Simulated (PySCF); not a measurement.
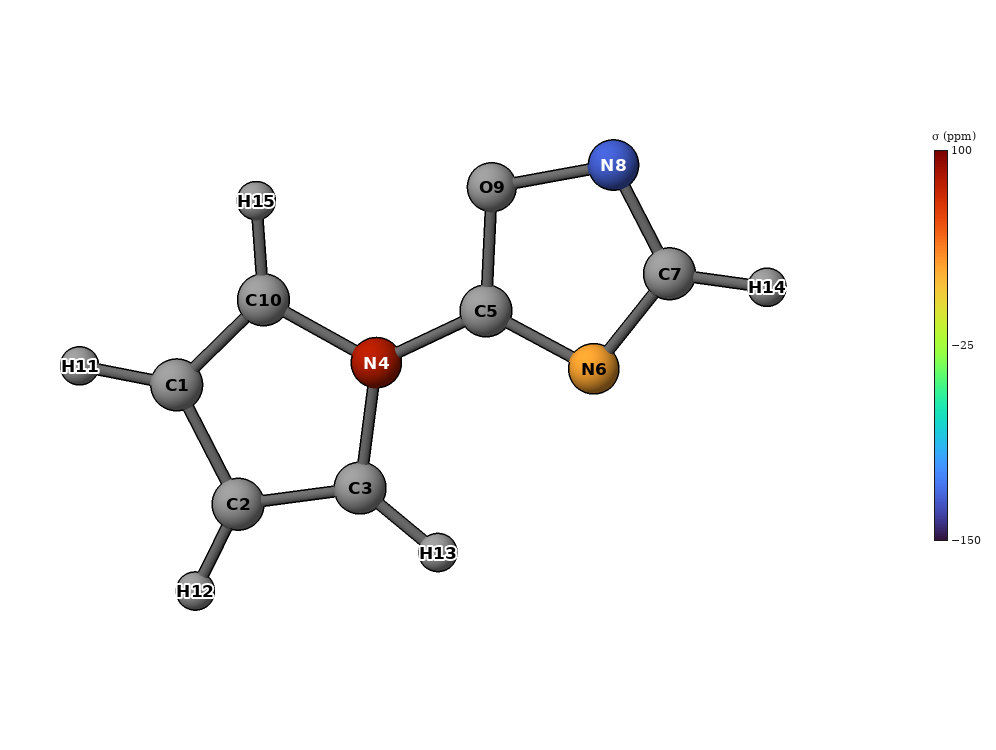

Atoms are coloured by their isotropic NMR shieldings (N only, the others grey). The computed structure is the end point of a GFN2-xTB optimisation. No frequency run is at hand to confirm it as a minimum. Properties computed with GIAO PBE0/pcSseg-1 NMR shielding, non-relativistic, gas phase (PySCF 2.14.0).

Give the isotropic NMR shieldings of the N atoms atom by atom.

| atom | σ (ppm) |
| --- | --- |
| N4 | 77.6 |
| N6 | 24.3 |
| N8 | −121.4 |

Time and hardware: the PBE0/pcSseg-1 NMR shielding run behind this (15 atoms in its input) needed 29 s of wall time on one thread (processor not recorded).
